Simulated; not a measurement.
FH₃OSi

Input file:

```
crystal:
  periodic: [false, false, false]
  atoms:
    - { symbol: Si, position_ang: [0.0, 0.0, 0.0] }
    - { symbol: O, position_ang: [0.0, 0.0, 1.68] }
    - { symbol: H, position_ang: [-0.9095, -0.2814, 2.0171] }
    - { symbol: F, position_ang: [1.4994, 0.0, -0.5295] }
    - { symbol: H, position_ang: [-0.6877, 1.1914, -0.4862] }
    - { symbol: H, position_ang: [-0.6877, -1.1914, -0.4862] }
basis:
  gaussian: { orbitals: def2-SVP }
hamiltonian:
  xc: pbe0
  dispersion: d4
relax:
  f_tol: 0.02
  max_steps: 40
output:
  orbitals: {}
```

Command:

```sh
dft run input.yaml --threads 1 --pin off --max-ram 2048MiB --backend cpu --events-out ev --progress --plain --runs-dir out
```

The fields are those of the run's last geometry, not of the input's.

Computed with an electronic-structure code, RKS PBE0-D4/def2-SVP.

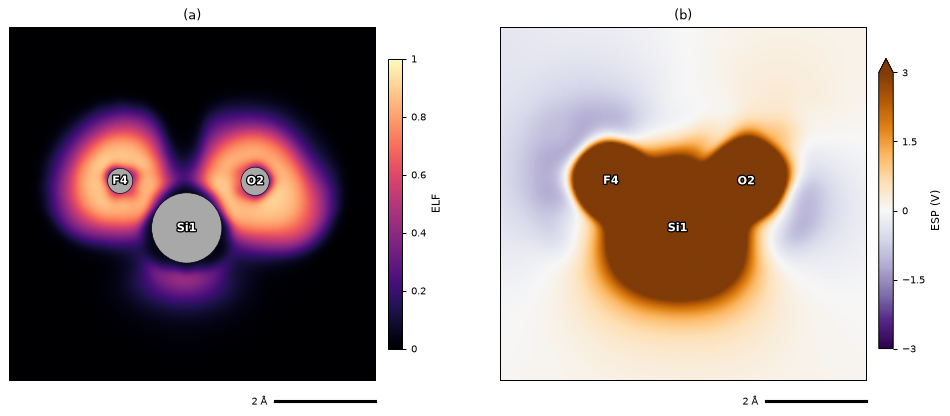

Figure 1. (a) ELF; (b) electrostatic potential on the plane of atoms O2, Si1 and F4. Grey discs cover the atomic cores in the ELF map.

What do the fields say about this system?

- The plane passes through Si, O and F nuclei.
- Si–F (1.62 Å): the ELF peaks at about 0.85 in the valence shell of F, 0.6 Å from its nucleus, and is about 0.45 at the midpoint.
- Si–O (1.65 Å): the ELF peaks at about 0.85 between the atoms; a shared but strongly polarised pair.
- The ELF also peaks beside O2 and F4, away from the bonds: lone-pair regions.
- In this plane, outside the dense part of the molecule, the potential is most negative (−1.2 V) near F4.

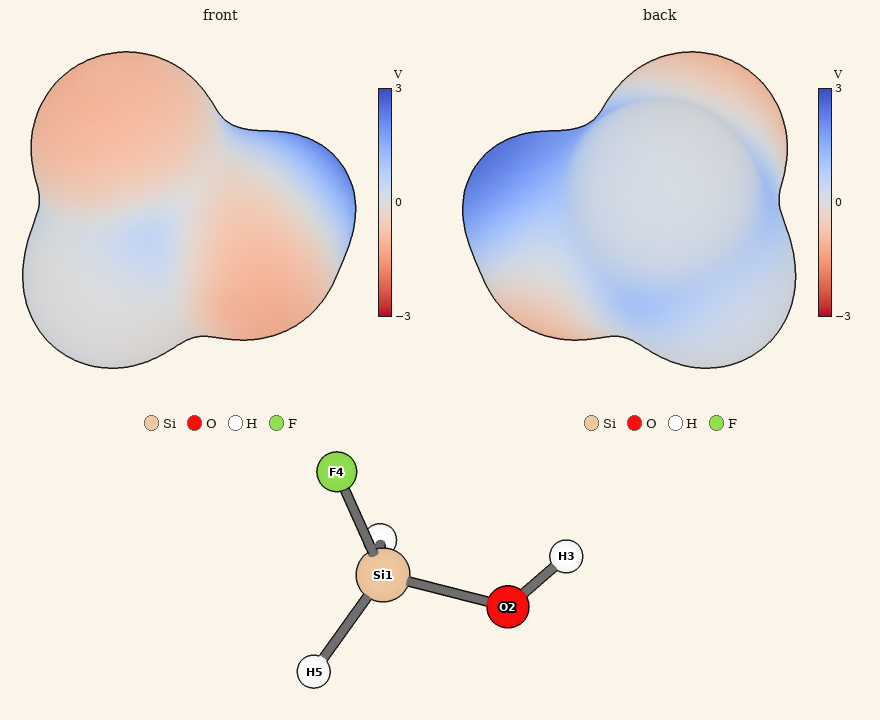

Figure 2. The molecular electrostatic potential painted on the density surface at 0.001 e/bohr³, seen from the front and from behind; the colour scale runs from red (negative) to blue (positive). The bare structure is drawn below in the same view.

Which sites attract a positive test charge, and which a negative one?

A positive charge is drawn to the negative regions and a negative charge to the positive ones. The most negative region (about −1.1 V, or −25 kcal/mol for a unit charge) lies over O2, the most positive (about +2.3 V, or +53 kcal/mol for a unit charge) over H3. O2 is a likely acceptor of a hydrogen bond.

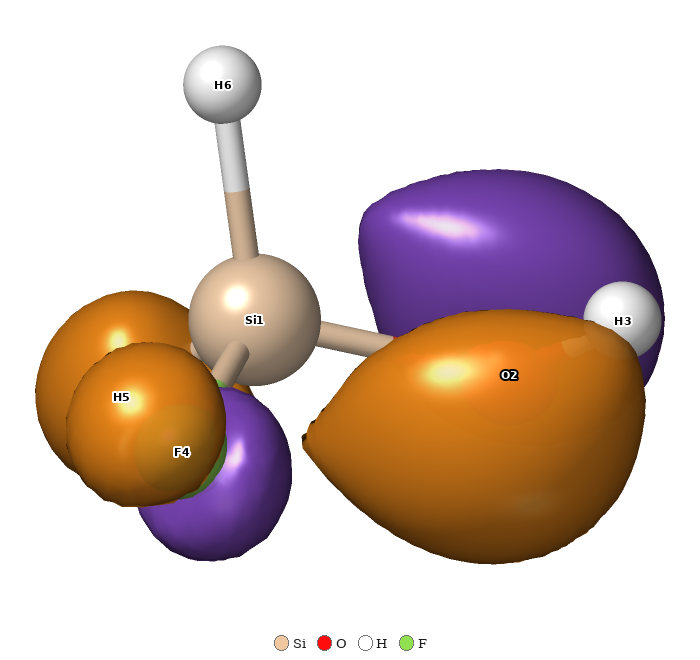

Figure 3. The HOMO−1 at ±0.15 Å⁻³ᐟ² (orange and purple are the two phases), seen from one side.

What is the character of this orbital?

By Hirshfeld shares it lies mainly on O2 (about 65 %), Si1 (about 15 %) and F4 (about 10 %). Its energy is −9.87 eV.

Run time: the PBE0-D4/def2-SVP relaxation behind this (6 atoms in its input) took 17 s on one thread of Arm Neoverse V2, with a peak memory of 0.13 GiB. The host was shared with other jobs. The program was a development build.
